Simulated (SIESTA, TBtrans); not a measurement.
## 13 atomic layers of ZnS(001), S-terminated, between Pd(100) leads (relaxed at zero bias, lead layers held): electron transport

Aim: how much does the transmission of 13 atomic layers of ZnS(001), S-terminated, between Pd(100) leads (relaxed at zero bias, lead layers held) hang on the level of theory, and what does each level cost? The current runs along the third cell vector; the first and last atoms are layers of the leads.

Main program and level: SIESTA 5.4.2 and TBtrans 5.4.2; PBE, numerical atomic orbitals (DZP), PseudoDojo norm-conserving files converted to PSML; other levels are named step by step, in the first sound run; inputs show where later runs differ.

In doubt: a PseudoDojo file used here is known to give poor structures and forces, which bears on pressures, cells, forces and phonons.

## 1. Set-up

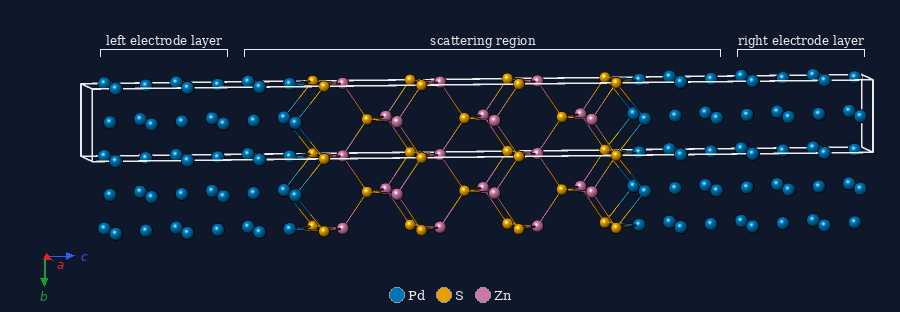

The cell as given, from the side, with the c axis across the page (palladium blue, sulfur orange, zinc pink). 1×2×1 cells are drawn. Some periodic images of atoms are drawn too.

The cell holds 39 atoms: 26 Pd, 7 S and 6 Zn. Its edges and angles: a = 3.940 Å, b = 3.940 Å, c = 42.804 Å, α = 90.0°, β = 90.0°, γ = 90.0°. Regions: left electrode layer, 8 atoms (8 Pd); scattering region, 23 atoms (10 Pd, 7 S and 6 Zn); right electrode layer, 8 atoms (8 Pd). The structure's axis is c.

## 2. Relaxation with the leads held

The cell was put together by a script, and a conductance hangs on how the channel binds, so the channel relaxes first, in a cell of fixed length. The input lists the atoms that are held; the electrode layers are among them, since they must match the electrode run.

The input, RELAX.fdf:

```
SystemLabel RELAX
NumberOfAtoms 39
NumberOfSpecies 3
%block ChemicalSpeciesLabel
  1 46 Pd
  2 16 S
  3 30 Zn
%endblock ChemicalSpeciesLabel
LatticeConstant 1.0 Ang
%block LatticeVectors
  3.940000 0.000000 0.000000
  0.000000 3.940000 0.000000
  0.000000 0.000000 42.803525
%endblock LatticeVectors
AtomicCoordinatesFormat Ang
%block AtomicCoordinatesAndAtomicSpecies
  0.000000 0.000000 0.985000 1
  1.970000 1.970000 0.985000 1
  1.970000 0.000000 2.955000 1
  0.000000 1.970000 2.955000 1
  0.000000 0.000000 4.925000 1
  1.970000 1.970000 4.925000 1
  1.970000 0.000000 6.895000 1
  0.000000 1.970000 6.895000 1
  0.000000 0.000000 8.865000 1
  1.970000 1.970000 8.865000 1
  1.970000 0.000000 10.835000 1
  0.000000 1.970000 10.835000 1
  0.000000 0.000000 12.406464 2
  1.970000 0.000000 13.741514 3
  1.970000 1.970000 15.076564 2
  0.000000 1.970000 16.411613 3
  0.000000 0.000000 17.746663 2
  1.970000 0.000000 19.081713 3
  1.970000 1.970000 20.416762 2
  0.000000 1.970000 21.751812 3
  0.000000 0.000000 23.086862 2
  1.970000 0.000000 24.421911 3
  1.970000 1.970000 25.756961 2
  0.000000 1.970000 27.092011 3
  0.000000 0.000000 28.427060 2
  1.970000 0.000000 29.998525 1
  0.000000 1.970000 29.998525 1
  0.000000 0.000000 31.968525 1
  1.970000 1.970000 31.968525 1
  1.970000 0.000000 33.938525 1
  0.000000 1.970000 33.938525 1
  0.000000 0.000000 35.908525 1
  1.970000 1.970000 35.908525 1
  1.970000 0.000000 37.878525 1
  0.000000 1.970000 37.878525 1
  0.000000 0.000000 39.848525 1
  1.970000 1.970000 39.848525 1
  1.970000 0.000000 41.818525 1
  0.000000 1.970000 41.818525 1
%endblock AtomicCoordinatesAndAtomicSpecies
XC.Functional GGA
XC.Authors PBE
PAO.BasisSize DZP
PAO.EnergyShift 0.01 Ry
PAO.SplitNorm 0.15
Mesh.Cutoff 200 Ry
ElectronicTemperature 1200 K
Spin non-polarized
MaxSCFIterations 100
SCF.MustConverge false
SCF.DM.Tolerance 0.001
SCF.H.Tolerance 0.01 eV
SCF.Mixer.Method Pulay
SCF.Mixer.Weight 0.1
SCF.Mixer.History 8
WriteMullikenPop 1
%block kgrid.MonkhorstPack
  4 0 0 0.0
  0 4 0 0.0
  0 0 1 0.0
%endblock kgrid.MonkhorstPack
Diag.ParallelOverK true
MD.TypeOfRun Broyden
MD.Steps 14
MD.MaxForceTol 0.1 eV/Ang
MD.MaxDispl 0.15 Ang
Geometry.Must.Converge false
WriteForces true
WriteMDXmol true
%block Geometry.Constraints
  atom [1 -- 8]
  atom [32 -- 39]
%endblock Geometry.Constraints
```

The run is started by

```bash
OMP_NUM_THREADS=1 mpirun -n 4 siesta RELAX.fdf > relax.out
```

The program printed:

```text
[set-up: chosen lines alone; mixer, timer, moment and ruler lines and repeats of a warning are left out throughout]
                           *  WELCOME TO SIESTA  *
reinit: Reading from file RELAX.fdf
reinit: System Label: RELAX
Semicore shell(s) with  8 electrons included in the valence for Pd
Semicore shell(s) with  8 electrons included in the valence for Zn
%block PAO.Basis                 # Define Basis set
# WARNING: This information might be incomplete!
Pd                    5                    # Species label, number of l-shells
 n=4   0   1                         # n, l, Nzeta
   2.568
   1.000
 n=5   0   2                         # n, l, Nzeta
   7.504      5.540
   1.000      1.000
 n=4   1   1                         # n, l, Nzeta
   2.914
   1.000
 n=5   1   1                         # n, l, Nzeta
   7.504
   1.000
 n=4   2   2                         # n, l, Nzeta
   4.908      3.224
   1.000      1.000
S                     2                    # Species label, number of l-shells
 n=3   0   2                         # n, l, Nzeta
   4.449      3.085
   1.000      1.000
 n=3   1   2 P   1                   # n, l, Nzeta, Polarization, NzetaPol
   5.501      3.851
   1.000      1.000
Zn                    5                    # Species label, number of l-shells
 n=3   0   1                         # n, l, Nzeta
   2.063
   1.000
 n=4   0   2                         # n, l, Nzeta
   5.524      3.917
   1.000      1.000
 n=3   1   1                         # n, l, Nzeta
   2.281
   1.000
 n=4   1   1                         # n, l, Nzeta
   5.524
   1.000
 n=3   2   2                         # n, l, Nzeta
   3.525      2.132
   1.000      1.000
%endblock PAO.Basis
siesta: System type = bulk
initatomlists: Number of atoms, orbitals, and projectors:     39   699   702
redata: Spin configuration                          = none
redata: Mesh Cutoff                                 =   200.0000 Ry
redata: Max. number of SCF Iter                     =      100
Total number of electrons:   630.000000
siesta: k-grid: Number of k-points = 11
  [ 1 -- 8 ]
  [ 32 -- 39 ]
                        Begin Broyden opt. move =      0
Attempting to read DM from file... Failed...
InitMesh: MESH = 36 x 36 x 384 = 497664
InitMesh: Mesh cutoff (required, used) =   200.000   222.436 Ry
[...]
iscf     Eharris(eV)        E_KS(eV)     FreeEng(eV)     dDmax    Ef(eV) dHmax(eV)
   scf:    1   -45732.190339  -103338.441152  -103340.307981  1.197902 -1.156927**********
   scf:    2  6567158.257921  1951949.530008  1951949.311878605.541715 18.085301**********
   scf:    3  -431198.389727    29832.554566    29831.809908605.112671  3.200794**********
   scf:    4    15030.430070   -36701.916337   -36703.163118 49.988843 -0.339408**********
   scf:    5  -153235.644411  -107552.666733  -107554.003456  1.846683 -1.622390**********
   scf:    6  -113010.891621  -128756.392688  -128757.356054  6.710674 -3.618293428.225916
   scf:    7  -124581.023402  -129084.465832  -129085.467975  0.623051 -3.671150381.154277
   scf:    8  -126951.701478  -128803.782833  -128804.993459  0.555219 -4.218456414.473966
   scf:    9  -131212.004036  -130138.026317  -130139.368494  0.276951 -4.275977332.509880
   scf:   10  -132050.882703  -131340.447070  -131341.838176  0.372262 -4.355559202.058967
   scf:   11  -132261.624147  -131998.256504  -131999.844157  0.145082 -4.359336 59.468388
   scf:   12  -131971.712729  -132009.687372  -132011.287858  0.099593 -4.279113 43.164416
[... 109 or more further cycles, with the geometry moves between them ...]
   scf:   10  -132056.489419  -132056.483180  -132058.095748  0.001103 -4.116418  0.701376
   scf:   11  -132056.433350  -132056.472265  -132058.087371  0.004365 -4.094576  1.024702
   scf:   12  -132056.492364  -132056.490317  -132058.104580  0.002203 -4.096168  0.278965
   scf:   13  -132056.450097  -132056.479997  -132058.095271  0.001791 -4.089678  0.747923
   scf:   14  -132056.485316  -132056.489811  -132058.104939  0.001562 -4.090923  0.196241
   scf:   15  -132056.486300  -132056.490271  -132058.105182  0.000771 -4.091628  0.266921
   scf:   16  -132056.492239  -132056.492000  -132058.106772  0.000522 -4.091758  0.059610
   scf:   17  -132056.491884  -132056.492033  -132058.106681  0.000248 -4.091645  0.095247
   scf:   18  -132056.491856  -132056.492090  -132058.106772  0.000225 -4.091108  0.066784
   scf:   19  -132056.492104  -132056.492148  -132058.106867  0.000116 -4.090792  0.015522
   scf:   20  -132056.492210  -132056.492190  -132058.106870  0.000097 -4.090747  0.022149
   scf:   21  -132056.492249  -132056.492224  -132058.106883  0.000164 -4.090472  0.004923
SCF Convergence by DM+H criterion
max |DM_out - DM_in|         :     0.0001636878
max |H_out - H_in|      (eV) :     0.0049227836
SCF cycle converged after 21 iterations
[...]
siesta: E_KS(eV) =          -132056.4922
[...]
Max    0.094800    constrained
[...]
outcoor: Relaxed atomic coordinates (Ang):
[...]
siesta: Final energy (eV):
siesta:  Band Struct. =  -20627.364941
siesta:       Kinetic =   47996.075359
siesta:       Hartree =  198474.771364
siesta:         Edftu =       0.000000
siesta:       Eso     =       0.000000
siesta:    Ext. field =       0.000000
siesta:         Exch. =  -18145.139908
siesta:         Corr. =   -1094.212085
siesta:     Bulk bias =       0.000000
siesta:   Exch.-corr. =  -19239.351993
siesta:  Ion-electron = -448481.132694
siesta:       Ion-ion =   89193.145741
siesta:       Ekinion =       0.000000
siesta: D3 dispersion =       0.000000
siesta:         Total = -132056.492224
siesta:         Fermi =      -4.090472
[...]
WARNING: BASIS_ENTHALPY and BASIS_HARRIS_ENTHALPY files are deprecated. They will be removed in future releases.
[...]
Job completed
Job completed
```

The job ended after 19 min (4 MPI ranks of Intel Xeon Platinum 8259CL at 2.50GHz (Skylake/Cascade Lake), shared host; peak memory 1.4 GiB).

Step by step:

| step | energy less that of the first step (eV) |
| --- | --- |
| 1 | 0.0000 |
| 2 | -0.0430 |
| 3 | -0.1324 |
| 4 | -0.1384 |

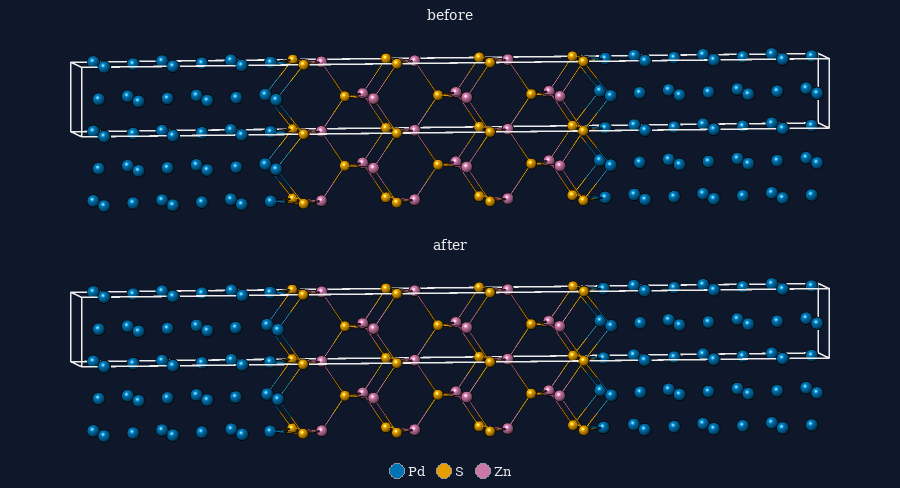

Before and after, at one scale.

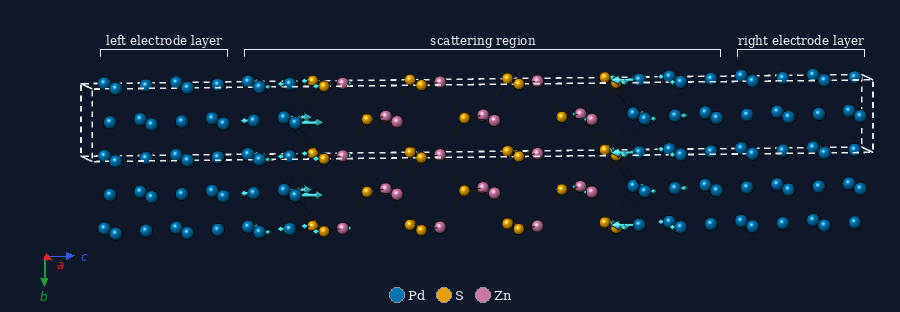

Displacements in the relaxation, exaggerated; the longest in the cell stands for 0.10 Å. 1×2×1 cells are drawn. Some periodic images of atoms are drawn too.

The atoms that moved most (Å):

| atom | dx | dy | dz | length |
| --- | --- | --- | --- | --- |
| Pd12 | 0.000 | 0.000 | 0.103 | 0.103 |
| Pd26 | 0.000 | 0.000 | -0.103 | 0.103 |
| Pd10 | 0.000 | 0.000 | -0.036 | 0.036 |
| Pd29 | 0.000 | 0.000 | 0.034 | 0.034 |
| S25 | 0.000 | 0.000 | 0.032 | 0.032 |
| S13 | 0.000 | 0.000 | -0.032 | 0.032 |
| Pd11 | 0.000 | 0.000 | -0.031 | 0.031 |
| Pd27 | 0.000 | 0.000 | 0.031 | 0.031 |

Final coordinates:

```xyz
39
Lattice="3.9400 0.0000 0.0000 0.0000 3.9400 0.0000 0.0000 0.0000 42.8035" Properties=species:S:1:pos:R:3 pbc="T T T"
Pd    0.0000    0.0000    0.9850
Pd    1.9700    1.9700    0.9850
Pd    1.9700    0.0000    2.9550
Pd    0.0000    1.9700    2.9550
Pd    0.0000    0.0000    4.9250
Pd    1.9700    1.9700    4.9250
Pd    1.9700    0.0000    6.8950
Pd    0.0000    1.9700    6.8950
Pd    0.0000    0.0000    8.8941
Pd    1.9700    1.9700    8.8293
Pd    1.9700    0.0000   10.8037
Pd    0.0000    1.9700   10.9384
S     0.0000    0.0000   12.3748
Zn    1.9700    0.0000   13.7601
S     1.9700    1.9700   15.0855
Zn    0.0000    1.9700   16.4170
S     0.0000    0.0000   17.7484
Zn    1.9700    0.0000   19.0825
S     1.9700    1.9700   20.4172
Zn    0.0000    1.9700   21.7512
S     0.0000    0.0000   23.0858
Zn    1.9700    0.0000   24.4168
S     1.9700    1.9700   25.7483
Zn    0.0000    1.9700   27.0766
S     0.0000    0.0000   28.4592
Pd    1.9700    0.0000   29.8956
Pd    0.0000    1.9700   30.0291
Pd    0.0000    0.0000   31.9404
Pd    1.9700    1.9700   32.0028
Pd    1.9700    0.0000   33.9440
Pd    0.0000    1.9700   33.9390
Pd    0.0000    0.0000   35.9085
Pd    1.9700    1.9700   35.9085
Pd    1.9700    0.0000   37.8785
Pd    0.0000    1.9700   37.8785
Pd    0.0000    0.0000   39.8485
Pd    1.9700    1.9700   39.8485
Pd    1.9700    0.0000   41.8185
Pd    0.0000    1.9700   41.8185
```

Numbers from this step:

* free energy: -132058.1069 eV
* Fermi energy: -4.090 eV
* orbitals: 699
* largest force component on a free atom: 0.0948 eV/Å
* geometry steps: 5

The path lists 4 of the run's 5 geometries; the energy of the last one is missing from the table. From the first geometry to the last the energy changes by -0.149 eV.

## 3. Bulk run of the lead

This step: PBE, numerical atomic orbitals (DZP), PseudoDojo norm-conserving files converted to PSML; periodic bulk run (SIESTA 5.4.2).

System of this step: principal layer of the lead. The cell holds 8 atoms: 8 Pd. Cell: a = 3.940 Å, b = 3.940 Å, c = 7.880 Å, α = 90.0°, β = 90.0°, γ = 90.0°. The structure's axis is c.

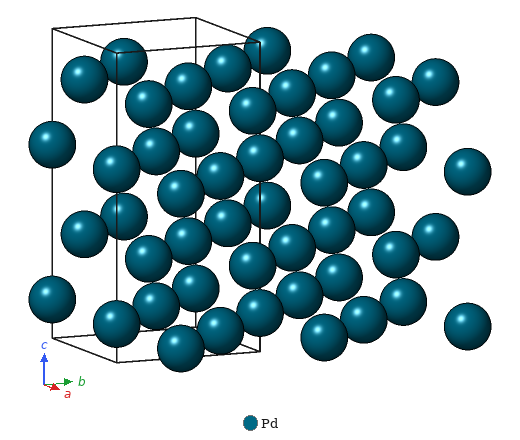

The cell of this step (palladium blue). 2×2×1 cells are drawn. Some periodic images of atoms are drawn too.

The half-infinite leads enter through self-energies, which come from the Hamiltonian of one bulk principal layer. This run also gives the lead's Fermi level, to which the junction is matched.

The input, ELEC.fdf:

```
SystemLabel ELEC
NumberOfAtoms 8
NumberOfSpecies 3
%block ChemicalSpeciesLabel
  1 46 Pd
  2 16 S
  3 30 Zn
%endblock ChemicalSpeciesLabel
LatticeConstant 1.0 Ang
%block LatticeVectors
  3.940000 0.000000 0.000000
  0.000000 3.940000 0.000000
  0.000000 0.000000 7.880000
%endblock LatticeVectors
AtomicCoordinatesFormat Ang
%block AtomicCoordinatesAndAtomicSpecies
  0.000000 0.000000 0.985000 1
  1.970000 1.970000 0.985000 1
  1.970000 0.000000 2.955000 1
  0.000000 1.970000 2.955000 1
  0.000000 0.000000 4.925000 1
  1.970000 1.970000 4.925000 1
  1.970000 0.000000 6.895000 1
  0.000000 1.970000 6.895000 1
%endblock AtomicCoordinatesAndAtomicSpecies
XC.Functional GGA
XC.Authors PBE
PAO.BasisSize DZP
PAO.EnergyShift 0.01 Ry
PAO.SplitNorm 0.15
Mesh.Cutoff 300 Ry
ElectronicTemperature 300 K
Spin non-polarized
MaxSCFIterations 200
SCF.MustConverge true
SCF.DM.Tolerance 0.0001
SCF.H.Tolerance 0.001 eV
SCF.Mixer.Method Pulay
SCF.Mixer.Weight 0.05
SCF.Mixer.History 10
WriteMullikenPop 1
%block kgrid.MonkhorstPack
  8 0 0 0.0
  0 8 0 0.0
  0 0 12 0.0
%endblock kgrid.MonkhorstPack
Diag.ParallelOverK true
TS.HS.Save true
TS.DE.Save true
```

The run is started by

```bash
OMP_NUM_THREADS=1 mpirun -n 4 siesta ELEC.fdf > periodic.lead.out
```

The program printed:

```text
[set-up: chosen lines alone; mixer, timer, moment and ruler lines and repeats of a warning are left out throughout]
                           *  WELCOME TO SIESTA  *
reinit: Reading from file ELEC.fdf
reinit: System Label: ELEC
Semicore shell(s) with  8 electrons included in the valence for Pd
Semicore shell(s) with  8 electrons included in the valence for Zn
%block PAO.Basis                 # Define Basis set
# WARNING: This information might be incomplete!
Pd                    5                    # Species label, number of l-shells
 n=4   0   1                         # n, l, Nzeta
   2.568
   1.000
 n=5   0   2                         # n, l, Nzeta
   7.504      5.540
   1.000      1.000
 n=4   1   1                         # n, l, Nzeta
   2.914
   1.000
 n=5   1   1                         # n, l, Nzeta
   7.504
   1.000
 n=4   2   2                         # n, l, Nzeta
   4.908      3.224
   1.000      1.000
S                     2                    # Species label, number of l-shells
 n=3   0   2                         # n, l, Nzeta
   4.449      3.085
   1.000      1.000
 n=3   1   2 P   1                   # n, l, Nzeta, Polarization, NzetaPol
   5.501      3.851
   1.000      1.000
Zn                    5                    # Species label, number of l-shells
 n=3   0   1                         # n, l, Nzeta
   2.063
   1.000
 n=4   0   2                         # n, l, Nzeta
   5.524      3.917
   1.000      1.000
 n=3   1   1                         # n, l, Nzeta
   2.281
   1.000
 n=4   1   1                         # n, l, Nzeta
   5.524
   1.000
 n=3   2   2                         # n, l, Nzeta
   3.525      2.132
   1.000      1.000
%endblock PAO.Basis
siesta: System type = bulk
initatomlists: Number of atoms, orbitals, and projectors:      8   152   144
redata: Spin configuration                          = none
redata: Mesh Cutoff                                 =   300.0000 Ry
redata: Max. number of SCF Iter                     =      200
Total number of electrons:   144.000000
siesta: k-grid: Number of k-points = 424
Attempting to read DM from file... Failed...
InitMesh: MESH = 48 x 48 x 90 = 207360
InitMesh: Mesh cutoff (required, used) =   300.000   360.524 Ry
[...]
iscf     Eharris(eV)        E_KS(eV)     FreeEng(eV)     dDmax    Ef(eV) dHmax(eV)
   scf:    1   -29450.066745   -29485.292288   -29485.331885  0.466571 -4.824968  2.659064
   scf:    2   -29486.029107   -29485.668581   -29485.708199  0.018758 -4.911695  2.321378
   scf:    3   -29487.309479   -29486.851104   -29486.894308  0.125806 -5.512921  0.027051
   scf:    4   -29486.844147   -29486.848241   -29486.892102  0.005801 -5.543916  0.088212
   scf:    5   -29486.850481   -29486.850116   -29486.894755  0.006351 -5.534620  0.002425
   scf:    6   -29486.848280   -29486.849372   -29486.894193  0.002843 -5.549142  0.050518
   scf:    7   -29486.850559   -29486.850156   -29486.894754  0.002949 -5.534422  0.003205
   scf:    8   -29486.850126   -29486.850141   -29486.894756  0.000171 -5.535404  0.000373
mix: Pulay -- inversion failed, > SVD [rank/size] 4 / 7
   scf:    9   -29486.850151   -29486.850146   -29486.894756  0.000036 -5.535517  0.000169
SCF Convergence by DM+H criterion
max |DM_out - DM_in|         :     0.0000364097
max |H_out - H_in|      (eV) :     0.0001686505
SCF cycle converged after 9 iterations
[...]
siesta: E_KS(eV) =           -29486.8501
[...]
Max    0.006461    constrained
[...]
siesta: Final energy (eV):
siesta:  Band Struct. =   -4726.572083
siesta:       Kinetic =    9874.526494
siesta:       Hartree =    5747.681125
siesta:         Edftu =       0.000000
siesta:       Eso     =       0.000000
siesta:    Ext. field =       0.000000
siesta:         Exch. =   -4340.853570
siesta:         Corr. =    -261.008607
siesta:     Bulk bias =       0.000000
siesta:   Exch.-corr. =   -4601.862176
siesta:  Ion-electron =  -22291.705190
siesta:       Ion-ion =  -18215.490399
siesta:       Ekinion =       0.000000
siesta: D3 dispersion =       0.000000
siesta:         Total =  -29486.850146
siesta:         Fermi =      -5.535517
[...]
WARNING: BASIS_ENTHALPY and BASIS_HARRIS_ENTHALPY files are deprecated. They will be removed in future releases.
[...]
Mulliken Atomic Populations:
Atom #   charge [q] valence [e]  Species
     1     0.000000   18.000000  Pd
     2     0.000000   18.000000  Pd
     3     0.000000   18.000000  Pd
     4     0.000000   18.000000  Pd
     5    -0.000000   18.000000  Pd
     6    -0.000000   18.000000  Pd
     7    -0.000000   18.000000  Pd
     8    -0.000000   18.000000  Pd
--------------------
 Total    -0.000000
[...]
Job completed
Job completed
```

The job ended after 55 s (4 MPI ranks; peak memory 0.92 GiB).

Numbers from this step:

* free energy: -29486.8948 eV
* Fermi energy: -5.536 eV
* orbitals: 152
* largest coupling past the next principal layer: 0 eV

SIESTA lists orbital radii in bohr. The longest on the lead's atoms, 7.50 bohr, is 3.97 Å, so two such orbitals overlap up to 7.94 Å; the nearest atoms of layers two apart are 10.05 Å apart. The projectors of the pseudopotentials let the Hamiltonian reach a little farther than the overlap.

A principal layer may touch only the next one. The stored Hamiltonian has no element past the next layer.

(Part 1 of 3 ends here.)

[Logs are printed without paths, hosts, clocks, repeated set-up lines and the standing remarks that a program may print on its own settings, such as how far it seeks lower states.]

[Hosts, paths, dates, database ids (printed as entryN), source tags and the programs' standing remarks are cut or masked in the printed files.]

[The hand estimate by Mott's formula is printed only where it lies within 25 % of the full integral.]
